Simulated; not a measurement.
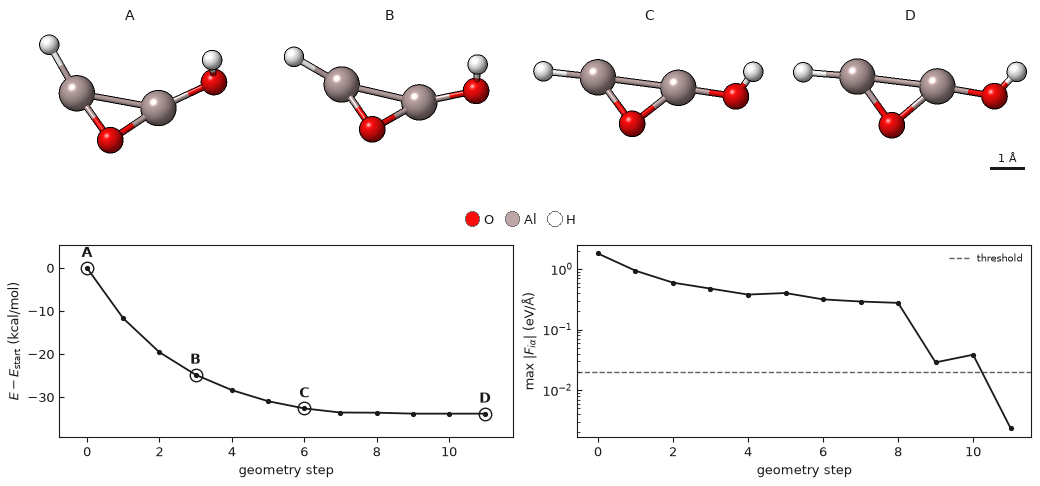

Frames of a relaxation of Al2H2O2, marked on the history of the run. A ball-and-stick model, seen face on.

The run was meant to prepare an end point of a later path (hydrogen shift) calculation, from a guessed geometry; whether the relaxed structure still is that end point isn't judged here.

These are results of an electronic-structure code, RKS PBE-D4/def2-SVP, not measurements.

Input
```yaml
crystal:
  periodic: [false, false, false]
  atoms:
    - { symbol: O, position_ang: [-0.4361, -0.9906, -2.0239] }
    - { symbol: Al, position_ang: [0.1541, -0.8584, -0.3206] }
    - { symbol: O, position_ang: [1.3692, -0.5043, 0.9788] }
    - { symbol: Al, position_ang: [0.1037, 0.5222, 1.6924] }
    - { symbol: H, position_ang: [-0.3116, -0.0524, -2.4283] }
    - { symbol: H, position_ang: [-0.8371, 1.8195, 2.0554] }
basis:
  gaussian: { orbitals: def2-SVP }
hamiltonian:
  xc: pbe
  dispersion: d4
relax:
  f_tol: 0.02
  max_steps: 50
```

Command:
```bash
dft run input.yaml --threads 1 --pin off --max-ram 2048MiB --backend cpu --events-out ev --progress --plain --runs-dir out
```

Q: What happens along the run?

A: After 11 geometry steps the energy has fallen by 33.8 kcal/mol. Largest force component: 1.8 eV/Å at the start, 0.0024 eV/Å at the end. The largest move after the best rigid fit is that of H6, 1.12 Å. Largest moves by element: H 1.12 Å, Al 0.73 Å, O 0.58 Å. Among the contacts that change: O1–Al2 1.807 → 1.712 Å, O1–H5 1.029 → 0.971 Å, Al2–Al4 2.441 → 2.384 Å, Al2–O3 1.814 → 1.761 Å. Among the angles between lasting bonds that change: Al2–Al4–H6 129.8° → 177.5°, O1–Al2–Al4 144.3° → 177.3°, O3–Al4–H6 162.1° → 130.1°. From step 0 to 3: H6 moves most (0.58 Å), energy −24.8 kcal/mol. From step 3 to 6: H atoms move most (0.54 Å), energy −7.81 kcal/mol. From step 6 to 11: H5 moves most (0.28 Å), energy −1.22 kcal/mol.

Time and hardware: the PBE-D4/def2-SVP relaxation behind this (6 atoms in its input) took 47 s of wall time on one thread of Intel Xeon at 2.5 GHz (Skylake/Cascade Lake), with a peak memory of 0.13 GiB. The host was shared, so the time is rough. The program was a development build.
